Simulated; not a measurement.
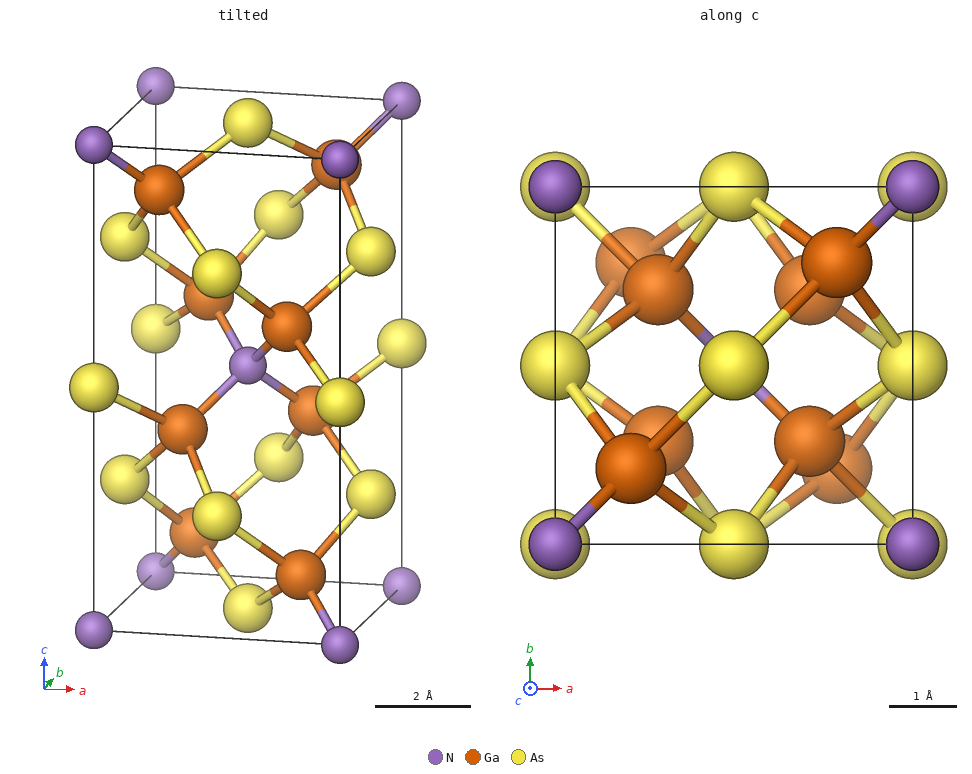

Crystal structure, ball-and-stick style, seen slightly off an axis and along the c axis. Thin lines show the conventional unit cell, with boundary atoms drawn in all their periodic places.

Ga$_{4}$As$_{3}$N, space group I-42m (No. 121), a = 5.388 Å, b = 5.388 Å, c = 10.614 Å, α = 90.00°, β = 90.00°, γ = 90.00°. Starting structure: a structure type filled with these elements by a generator (whether the compound takes this form wasn't checked). Earlier steps of the study, as a rule a relaxation of our own, may have changed the cell and positions, so they can lie some per cent off the listed ones. A calculation with the program used it as input.

This one geometry was computed with an electronic-structure code (DFT, plane waves, PAW) at five levels of theory: r2SCAN, HSE06, PBE, PBE0 and PBE with spin-orbit coupling. It was relaxed beforehand with r2SCAN.

Question: Which level gives the highest pressure at this volume, and what does that say about its equilibrium volume?

Answer: Highest: PBE (3.3 GPa) and PBE with spin-orbit coupling (3.3 GPa), which points to the largest equilibrium volume. Lowest, with the smallest volume: r2SCAN (0.0 GPa), HSE06 (0.4 GPa) and PBE0 (0.1 GPa). Levels within 0.5 GPa of each other can't be told apart.

Question: How does the band gap change with the level of theory?

Answer: PBE with spin-orbit coupling: a gap of 0.09 eV, indirect, though the smallest direct gap is only 9 meV larger; PBE: a gap of 0.16 eV, indirect, though the smallest direct gap is only 3 meV larger; r2SCAN: a gap of 0.52 eV, indirect, though the smallest direct gap is only 2 meV larger; HSE06: a gap of 0.93 eV, indirect, though the smallest direct gap is only 2 meV larger; PBE0: a gap of 1.54 eV, indirect, though the smallest direct gap is only 2 meV larger.

Question: Collect the results in a table.

Answer:
| level | cutoff (eV) | k-mesh of the run's cell | gap (eV) | pressure (GPa) |
| --- | --- | --- | --- | --- |
| r2SCAN | 500 | 6×6×6 | 0.52 | 0.0 |
| HSE06 | 420 | 4×4×4 | 0.93 | 0.4 |
| PBE | 420 | 6×6×6 | 0.16 | 3.3 |
| PBE0 | 420 | 4×4×4 | 1.54 | 0.1 |
| PBE with spin-orbit coupling | 420 | 6×6×6 | 0.09 | 3.3 |

Gaps are taken on the k-mesh, the band path or extra points of each run.

Time and hardware: 5 timed runs behind this (inputs of 8 atoms) took 19 s to 4 min of wall time each (median 87 s), on 4 threads of Arm Neoverse V2. For example: PBE band structure, 19 s; r2SCAN single point, 21 s; PBE0 single point, 4 min; HSE06 single point, 4 min. Launch command: `dft run input.yaml --threads 4 --pin off --max-ram 6451MiB --backend cpu --events-out ev --progress --plain --runs-dir out`. This isn't a like-for-like benchmark. The hosts were shared, and the program was a development build.
